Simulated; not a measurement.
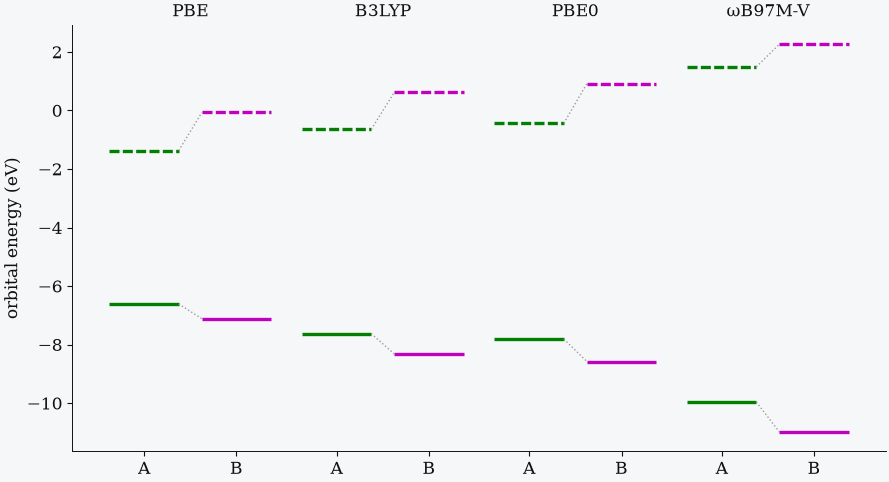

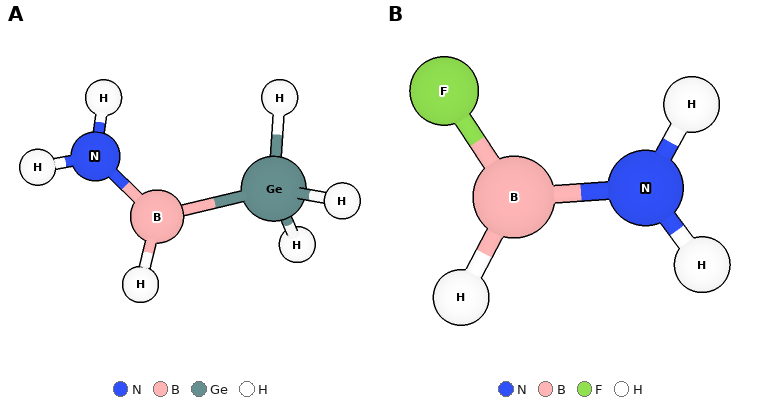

One change: A, BGeNH₆ (SMILES N[BH][GeH3]), becomes B, BNH₃F (SMILES NBF). GeH₃ on B is replaced by F. HOMO (solid) and LUMO (dashed) computed in def2-TZVPP at PBE0-D4/def2-TZVP geometries, both minima by their frequencies, gas phase. Empty levels above zero depend strongly on the basis.

**What does the change do to HOMO and LUMO?**

PBE: the HOMO falls by 0.50 eV, the LUMO rises by 1.31 eV, and the separation goes from 5.24 to 7.05 eV. B3LYP: the HOMO falls by 0.70 eV, the LUMO rises by 1.27 eV, and the separation goes from 6.98 to 8.94 eV. PBE0: the HOMO falls by 0.77 eV, the LUMO rises by 1.36 eV, and the separation goes from 7.37 to 9.50 eV. ωB97M-V: the HOMO falls by 1.03 eV, the LUMO rises by 0.78 eV, and the separation goes from 11.45 to 13.25 eV.

**Do the functionals agree on the effect?**

They agree on the direction for both levels; the HOMO shift lies between −1.03 and −0.50 eV and the LUMO shift between 0.78 and 1.36 eV, while the separations themselves differ by up to 6.2 eV between functionals.
